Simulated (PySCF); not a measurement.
**Run report: SiH4O3, geometry relaxation**

SiH4O3, SMILES O[SiH](O)O, computed with PBE0-D3(BJ)/def2-SVP geometry optimisation, gas phase (PySCF 2.14.0).

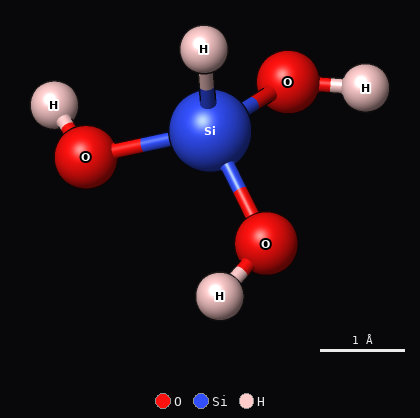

**Figure 1.** The starting structure (ball-and-stick view, seen at a tilt). Bond lengths as drawn: H–O 0.93 to 0.96 Å, H–Si 1.46 Å and O–Si 1.61 to 1.63 Å.

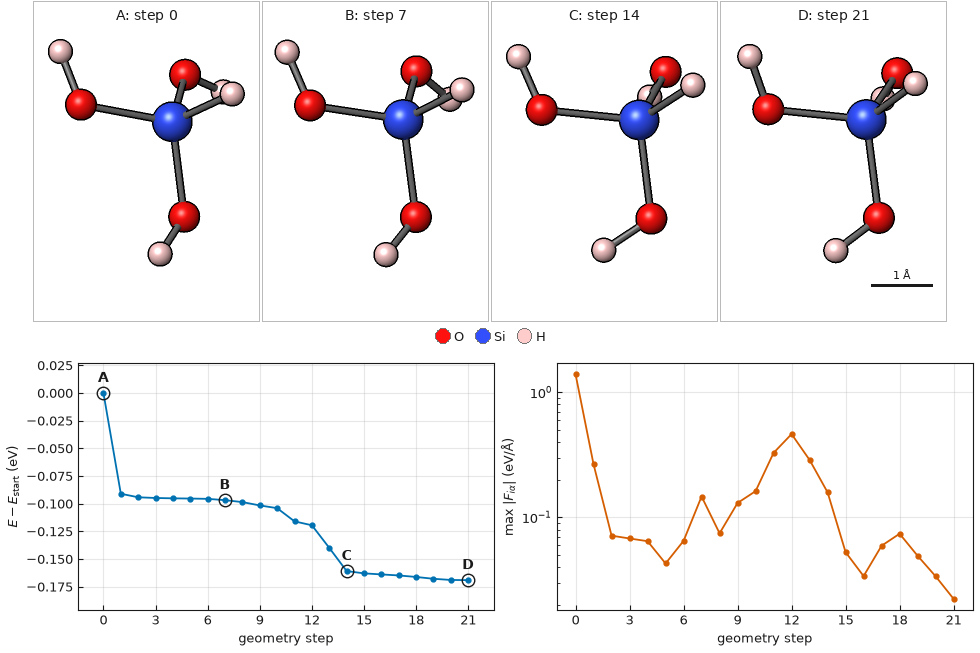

**Figure 2.** Frames of the relaxation (ball-and-stick view, seen at a tilt) above the curves, on which the letters mark them (steps are counted from 0).

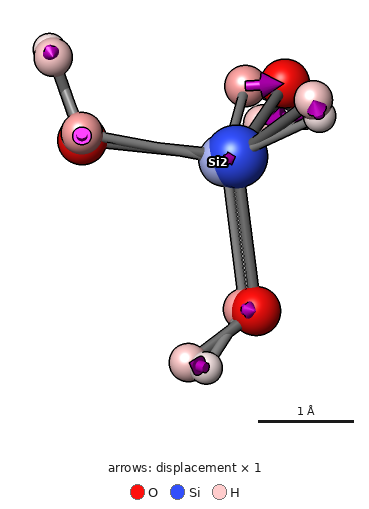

**Figure 3.** Start (faint) and end (solid) with the displacements as pink arrows, at true length (ball-and-stick view, seen at a tilt). The two geometries are laid on each other by the best rigid fit. H5 moves most after the best rigid fit: 0.48 Å. Largest moves by element: H 0.48 Å, O 0.42 Å, Si 0.13 Å. Among the contacts that change: Si2–O4 1.606 → 1.651 Å, O1–H5 0.932 → 0.963 Å, O1–Si2 1.622 → 1.649 Å, Si2–O3 1.634 → 1.660 Å. Among the angles that change: Si2–O1–H5 121.5° → 115.7°, O3–Si2–O4 109.8° → 104.2°, O1–Si2–H6 109.6° → 104.5°. After 21 geometry steps the energy has fallen by 0.169 eV. The largest force component goes from 1.4 to 0.022 eV/Å. (Atoms are counted from 1 in the order of the input.)

The input that produced these results follows, with the program's output.

### Input
```
{"job": {"xc": "PBE0", "basis": "def2-SVP", "d3": "d3bj", "grid": 1, "shake": 0.01, "kind": "geom"}, "charge": 0, "multiplicity": 1}
O      0.493240    -0.047260    -1.477110
Si     0.207290     0.075990     0.115170
O     -1.023710     1.120650     0.367870
O     -0.193130    -1.379180     0.664570
H      0.899750    -0.801820    -1.842200
H      1.414710     0.538160     0.795150
H     -1.043880     1.909600    -0.153760
H     -0.699150    -1.435280     1.477840
```

The first line tells a small driver script what to run in PySCF; the rest is the geometry in Å.

Launched with:
```bash
OMP_NUM_THREADS=1 python <driver script> task.json out
```

### The program's output
```
step   0  E = -517.07202227  max force = 0.027096
step   1  E = -517.07536437  max force = 0.005162
step   2  E = -517.07548210  max force = 0.001389
step   3  E = -517.07550501  max force = 0.001319
step   4  E = -517.07551696  max force = 0.001254
step   5  E = -517.07552402  max force = 0.000833
step   6  E = -517.07553400  max force = 0.001262
step   7  E = -517.07557759  max force = 0.002856
step   8  E = -517.07564192  max force = 0.001450
step   9  E = -517.07575265  max force = 0.002536
step  10  E = -517.07584318  max force = 0.003153
step  11  E = -517.07628183  max force = 0.006382
step  12  E = -517.07641098  max force = 0.009019
step  13  E = -517.07716082  max force = 0.005605
step  14  E = -517.07793186  max force = 0.003084
step  15  E = -517.07800747  max force = 0.001025
step  16  E = -517.07804275  max force = 0.000658
step  17  E = -517.07807690  max force = 0.001153
step  18  E = -517.07812705  max force = 0.001440
step  19  E = -517.07818778  max force = 0.000959
step  20  E = -517.07822681  max force = 0.000656
step  21  E = -517.07823304  max force = 0.000434
optimisation converged
```

### Trajectory as extended XYZ (Å, eV, eV/Å), 22 frames, from step=0 to step=21
```
8
Properties=species:S:1:pos:R:3:forces:R:3 step=0 energy=-14070.24640
O     0.4932   -0.0473   -1.4771   -0.6193   1.3933  -0.3199
Si    0.2073    0.0760    0.1152    0.4974   0.7992  -0.0611
O    -1.0237    1.1206    0.3679   -0.3944  -0.3399   0.4860
O    -0.1931   -1.3792    0.6646   -0.5475  -1.3835   0.6272
H     0.8998   -0.8018   -1.8422    0.7156  -1.3584  -0.6070
H     1.4147    0.5382    0.7952    0.4339   0.2609   0.2703
H    -1.0439    1.9096   -0.1538   -0.0618   0.7135  -0.4366
H    -0.6992   -1.4353    1.4778   -0.0238  -0.0850   0.0411
8
Properties=species:S:1:pos:R:3:forces:R:3 step=1 energy=-14070.33734
O     0.3812   -0.1499   -1.5737    0.1555  -0.2655  -0.1932
Si    0.1044   -0.0433    0.0470   -0.1103  -0.1517   0.0847
O    -1.1631    0.9868    0.2909    0.0069   0.1251  -0.0664
O    -0.3208   -1.5357    0.6249    0.0866   0.1565  -0.1080
H     0.7882   -0.9448   -1.9433   -0.1449   0.2497   0.1972
H     1.3146    0.4614    0.7452    0.0259  -0.0100  -0.0020
H    -1.1821    1.7951   -0.2336   -0.0035  -0.1259   0.0804
H    -0.8483   -1.5700    1.4269   -0.0161   0.0218   0.0073
8
Properties=species:S:1:pos:R:3:forces:R:3 step=2 energy=-14070.34054
O     0.3842   -0.1582   -1.5748    0.0203   0.0027  -0.0714
Si    0.1033   -0.0405    0.0445   -0.0353  -0.0527   0.0482
O    -1.1632    0.9905    0.2898    0.0249   0.0028  -0.0068
O    -0.3203   -1.5296    0.6198    0.0234   0.0451  -0.0225
H     0.7871   -0.9580   -1.9225   -0.0155  -0.0026   0.0489
H     1.3179    0.4594    0.7404    0.0024   0.0055  -0.0031
H    -1.1845    1.7963   -0.2335   -0.0083  -0.0029   0.0052
H    -0.8506   -1.5606    1.4204   -0.0119   0.0020   0.0017
8
Properties=species:S:1:pos:R:3:forces:R:3 step=3 energy=-14070.34117
O     0.3879   -0.1663   -1.5760   -0.0140   0.0674  -0.0199
Si    0.1036   -0.0387    0.0427   -0.0010   0.0068   0.0204
O    -1.1605    0.9950    0.2862    0.0157  -0.0180   0.0023
O    -0.3217   -1.5244    0.6198   -0.0023  -0.0078   0.0171
H     0.7861   -0.9746   -1.9054    0.0170  -0.0678  -0.0034
H     1.3194    0.4617    0.7369   -0.0034   0.0045  -0.0022
H    -1.1840    1.7999   -0.2375   -0.0047   0.0180  -0.0097
H    -0.8567   -1.5531    1.4175   -0.0072  -0.0031  -0.0047
8
Properties=species:S:1:pos:R:3:forces:R:3 step=4 energy=-14070.34149
O     0.3942   -0.1778   -1.5767   -0.0118   0.0608   0.0172
Si    0.1052   -0.0363    0.0413    0.0161   0.0397  -0.0082
O    -1.1560    1.0019    0.2782    0.0008  -0.0180   0.0042
O    -0.3248   -1.5174    0.6237   -0.0108  -0.0350   0.0344
H     0.7832   -0.9991   -1.8854    0.0142  -0.0645  -0.0259
H     1.3211    0.4657    0.7343   -0.0048   0.0013  -0.0018
H    -1.1809    1.8054   -0.2473    0.0015   0.0181  -0.0131
H    -0.8679   -1.5429    1.4161   -0.0052  -0.0024  -0.0069
8
Properties=species:S:1:pos:R:3:forces:R:3 step=5 energy=-14070.34169
O     0.4038   -0.1927   -1.5758    0.0085   0.0183   0.0428
Si    0.1081   -0.0334    0.0407    0.0184   0.0405  -0.0306
O    -1.1499    1.0107    0.2654   -0.0140  -0.0082   0.0052
O    -0.3293   -1.5088    0.6326   -0.0048  -0.0355   0.0308
H     0.7767   -1.0297   -1.8647   -0.0058  -0.0252  -0.0302
H     1.3229    0.4708    0.7337   -0.0036  -0.0007  -0.0019
H    -1.1738    1.8116   -0.2642    0.0077   0.0087  -0.0109
H    -0.8844   -1.5289    1.4166   -0.0064   0.0022  -0.0051
8
Properties=species:S:1:pos:R:3:forces:R:3 step=6 energy=-14070.34196
O     0.4223   -0.2179   -1.5712    0.0374  -0.0433   0.0649
Si    0.1138   -0.0292    0.0413    0.0117   0.0176  -0.0504
O    -1.1397    1.0245    0.2419   -0.0307   0.0081   0.0076
O    -0.3368   -1.4944    0.6509    0.0103  -0.0199   0.0159
H     0.7612   -1.0786   -1.8361   -0.0332   0.0347  -0.0277
H     1.3256    0.4788    0.7355    0.0001  -0.0003  -0.0027
H    -1.1584    1.8197   -0.2969    0.0137  -0.0068  -0.0048
H    -0.9139   -1.5034    1.4189   -0.0093   0.0099  -0.0029
8
Properties=species:S:1:pos:R:3:forces:R:3 step=7 energy=-14070.34314
O     0.4698   -0.2792   -1.5540    0.0740  -0.1469   0.0958
Si    0.1289   -0.0211    0.0447   -0.0011  -0.0335  -0.0739
O    -1.1147    1.0534    0.1842   -0.0605   0.0335   0.0144
O    -0.3537   -1.4591    0.6981    0.0429   0.0115  -0.0089
H     0.7134   -1.1860   -1.7746   -0.0647   0.1368  -0.0252
H     1.3325    0.4977    0.7428    0.0065   0.0036  -0.0077
H    -1.1171    1.8325   -0.3786    0.0205  -0.0304   0.0074
H    -0.9850   -1.4388    1.4217   -0.0176   0.0254  -0.0019
8
Properties=species:S:1:pos:R:3:forces:R:3 step=8 energy=-14070.34489
O     0.4751   -0.2794   -1.5502    0.0435  -0.0193   0.0746
Si    0.1301   -0.0223    0.0461    0.0117  -0.0061  -0.0511
O    -1.1165    1.0501    0.1846   -0.0397  -0.0012   0.0238
O    -0.3514   -1.4587    0.7013    0.0222  -0.0162   0.0150
H     0.7073   -1.1834   -1.7830   -0.0359   0.0164  -0.0367
H     1.3329    0.4984    0.7447    0.0008   0.0094  -0.0102
H    -1.1159    1.8272   -0.3799    0.0129   0.0021  -0.0094
H    -0.9876   -1.4324    1.4206   -0.0155   0.0150  -0.0060
8
Properties=species:S:1:pos:R:3:forces:R:3 step=9 energy=-14070.34791
O     0.4923   -0.2787   -1.5390    0.0297   0.1304  -0.0060
Si    0.1364   -0.0255    0.0515    0.0050   0.0320   0.0151
O    -1.1204    1.0389    0.1861    0.0033  -0.0342   0.0157
O    -0.3421   -1.4586    0.7142    0.0007  -0.0373   0.0457
H     0.6834   -1.1783   -1.8099   -0.0187  -0.1233  -0.0273
H     1.3344    0.5070    0.7494   -0.0051   0.0109  -0.0137
H    -1.1123    1.8118   -0.3839   -0.0046   0.0275  -0.0127
H    -0.9978   -1.4171    1.4159   -0.0102  -0.0060  -0.0168
8
Properties=species:S:1:pos:R:3:forces:R:3 step=10 energy=-14070.35037
O     0.5107   -0.2783   -1.5294    0.0580   0.1621  -0.0603
Si    0.1450   -0.0268    0.0569   -0.0207   0.0368   0.0554
O    -1.1229    1.0277    0.1876    0.0281  -0.0434   0.0045
O    -0.3288   -1.4581    0.7279    0.0019  -0.0258   0.0487
H     0.6522   -1.1764   -1.8311   -0.0352  -0.1501  -0.0052
H     1.3376    0.5201    0.7520   -0.0052   0.0084  -0.0166
H    -1.1116    1.7981   -0.3862   -0.0167   0.0303  -0.0052
H    -1.0081   -1.4069    1.4065   -0.0102  -0.0182  -0.0213
8
Properties=species:S:1:pos:R:3:forces:R:3 step=11 energy=-14070.36231
O     0.6123   -0.3037   -1.4719    0.3282   0.2687  -0.2235
Si    0.1946   -0.0355    0.0888   -0.2147   0.0286   0.2216
O    -1.1313    0.9637    0.1916    0.1296  -0.0871  -0.0630
O    -0.2544   -1.4467    0.8242   -0.0222   0.0920   0.0306
H     0.4674   -1.1275   -1.9329   -0.1743  -0.2323   0.0501
H     1.3601    0.5948    0.7517    0.0174  -0.0272  -0.0418
H    -1.1101    1.7177   -0.4053   -0.0727   0.0331   0.0379
H    -1.0646   -1.3633    1.3380    0.0087  -0.0759  -0.0118
8
Properties=species:S:1:pos:R:3:forces:R:3 step=12 energy=-14070.36582
O     0.6835   -0.3584   -1.4244    0.4638   0.2353  -0.3079
Si    0.2267   -0.0474    0.1128   -0.3480   0.0358   0.3287
O    -1.1338    0.9171    0.1876    0.2083  -0.1002  -0.1603
O    -0.2152   -1.4213    0.9232   -0.0370   0.1386  -0.0235
H     0.3428   -1.0416   -1.9979   -0.2502  -0.1949   0.0734
H     1.3857    0.6352    0.7263    0.0354  -0.0610  -0.0093
H    -1.1111    1.6557   -0.4293   -0.1067   0.0431   0.0671
H    -1.1046   -1.3398    1.2860    0.0346  -0.0966   0.0317
8
Properties=species:S:1:pos:R:3:forces:R:3 step=13 energy=-14070.38623
O     0.6893   -0.3426   -1.4380    0.2882   0.0593  -0.2545
Si    0.2222   -0.0374    0.1046   -0.2278   0.0000   0.1957
O    -1.1332    0.9280    0.1741    0.1335  -0.0642  -0.0998
O    -0.2211   -1.4207    0.8964   -0.0198   0.0961  -0.0310
H     0.3516   -1.0742   -1.9582   -0.1523  -0.0416   0.1313
H     1.3868    0.6215    0.7335    0.0098  -0.0069  -0.0033
H    -1.1265    1.6816   -0.4243   -0.0540   0.0118   0.0558
H    -1.0951   -1.3568    1.2961    0.0223  -0.0544   0.0058
8
Properties=species:S:1:pos:R:3:forces:R:3 step=14 energy=-14070.40721
O     0.7655   -0.3760   -1.4232   -0.1543  -0.1586  -0.0363
Si    0.2402   -0.0295    0.1057    0.0480  -0.0269   0.0243
O    -1.1283    0.9096    0.1245   -0.0180   0.0146  -0.0562
O    -0.2096   -1.3940    0.9219    0.0350  -0.0085  -0.0622
H     0.2579   -1.0414   -1.9043    0.0841   0.1130   0.0636
H     1.4065    0.6261    0.7322   -0.0263   0.0514   0.0383
H    -1.1525    1.6848   -0.4436    0.0352  -0.0068   0.0281
H    -1.1056   -1.3800    1.2710   -0.0036   0.0218   0.0004
8
Properties=species:S:1:pos:R:3:forces:R:3 step=15 energy=-14070.40926
O     0.7567   -0.3763   -1.4243   -0.0178  -0.0527   0.0142
Si    0.2389   -0.0282    0.1060    0.0257  -0.0010  -0.0123
O    -1.1277    0.9129    0.1189   -0.0346  -0.0008  -0.0188
O    -0.2097   -1.3988    0.9106    0.0096  -0.0162  -0.0256
H     0.2634   -1.0558   -1.8957    0.0141   0.0312   0.0166
H     1.3954    0.6358    0.7444   -0.0173   0.0204  -0.0002
H    -1.1406    1.6920   -0.4435    0.0262   0.0077   0.0169
H    -1.1025   -1.3821    1.2678   -0.0057   0.0114   0.0092
8
Properties=species:S:1:pos:R:3:forces:R:3 step=16 energy=-14070.41022
O     0.7639   -0.3887   -1.4174    0.0339   0.0147   0.0313
Si    0.2384   -0.0294    0.1069    0.0082   0.0111  -0.0163
O    -1.1295    0.9107    0.1058   -0.0314  -0.0240  -0.0099
O    -0.2110   -1.3989    0.9120   -0.0176  -0.0115  -0.0061
H     0.2612   -1.0573   -1.8919   -0.0133  -0.0202  -0.0139
H     1.3844    0.6470    0.7506    0.0022   0.0044  -0.0102
H    -1.1274    1.6974   -0.4458    0.0173   0.0204   0.0095
H    -1.1060   -1.3813    1.2640    0.0008   0.0051   0.0157
8
Properties=species:S:1:pos:R:3:forces:R:3 step=17 energy=-14070.41115
O     0.7782   -0.4052   -1.4083    0.0593   0.0545   0.0409
Si    0.2346   -0.0309    0.1052   -0.0022   0.0201  -0.0065
O    -1.1341    0.9084    0.0826   -0.0205  -0.0381  -0.0067
O    -0.2207   -1.3987    0.9098   -0.0383  -0.0050   0.0031
H     0.2709   -1.0685   -1.8839   -0.0271  -0.0514  -0.0375
H     1.3672    0.6594    0.7582    0.0158  -0.0098  -0.0184
H    -1.1078    1.7108   -0.4451    0.0058   0.0267   0.0063
H    -1.1142   -1.3759    1.2656    0.0072   0.0028   0.0189
8
Properties=species:S:1:pos:R:3:forces:R:3 step=18 energy=-14070.41252
O     0.8075   -0.4350   -1.3920    0.0658   0.0740   0.0351
Si    0.2248   -0.0343    0.0990   -0.0216   0.0241   0.0096
O    -1.1425    0.9061    0.0357    0.0093  -0.0422  -0.0055
O    -0.2496   -1.3974    0.9004   -0.0499   0.0019   0.0067
H     0.3042   -1.1000   -1.8691   -0.0305  -0.0651  -0.0500
H     1.3359    0.6755    0.7689    0.0263  -0.0219  -0.0213
H    -1.0722    1.7408   -0.4353   -0.0120   0.0254   0.0060
H    -1.1341   -1.3562    1.2767    0.0127   0.0037   0.0194
8
Properties=species:S:1:pos:R:3:forces:R:3 step=19 energy=-14070.41417
O     0.8386   -0.4654   -1.3770    0.0403   0.0493   0.0209
Si    0.2127   -0.0385    0.0882   -0.0321   0.0206   0.0151
O    -1.1478    0.9083   -0.0158    0.0274  -0.0261  -0.0100
O    -0.2919   -1.3951    0.8825   -0.0319  -0.0003   0.0047
H     0.3514   -1.1443   -1.8526   -0.0184  -0.0432  -0.0380
H     1.3065    0.6826    0.7761    0.0235  -0.0204  -0.0127
H    -1.0377    1.7766   -0.4130   -0.0212   0.0125   0.0059
H    -1.1577   -1.3247    1.2958    0.0124   0.0076   0.0142
8
Properties=species:S:1:pos:R:3:forces:R:3 step=20 energy=-14070.41523
O     0.8649   -0.4927   -1.3640   -0.0039   0.0037   0.0025
Si    0.2033   -0.0431    0.0784   -0.0218   0.0100   0.0088
O    -1.1487    0.9112   -0.0596    0.0338   0.0009  -0.0125
O    -0.3318   -1.3908    0.8683   -0.0009  -0.0077   0.0009
H     0.3905   -1.1794   -1.8432    0.0002  -0.0023  -0.0090
H     1.2886    0.6804    0.7786    0.0051  -0.0088   0.0007
H    -1.0159    1.8038   -0.3908   -0.0177  -0.0031   0.0004
H    -1.1768   -1.2900    1.3165    0.0051   0.0072   0.0080
8
Properties=species:S:1:pos:R:3:forces:R:3 step=21 energy=-14070.41540
O     0.8657   -0.4955   -1.3635   -0.0112  -0.0086   0.0004
Si    0.2026   -0.0442    0.0778   -0.0078   0.0044   0.0005
O    -1.1472    0.9120   -0.0634    0.0223   0.0014  -0.0038
O    -0.3358   -1.3900    0.8692    0.0008  -0.0025  -0.0045
H     0.3914   -1.1805   -1.8455    0.0026   0.0065  -0.0011
H     1.2904    0.6754    0.7782   -0.0003  -0.0012   0.0029
H    -1.0162    1.8058   -0.3920   -0.0088  -0.0043  -0.0015
H    -1.1769   -1.2836    1.3233    0.0024   0.0043   0.0070
```

### Key numbers

| quantity | value |
| --- | --- |
| outcome | converged |
| total energy | −517.078233 hartree |
| dipole moment | 1.73 D |
| point group | C1 |
| hardware | 1 CPU thread, shared host |
| wall time | 35 s |
| peak memory | 0.35 GiB |

Hardware: one thread of Arm Neoverse V2. The machine was shared with other jobs.
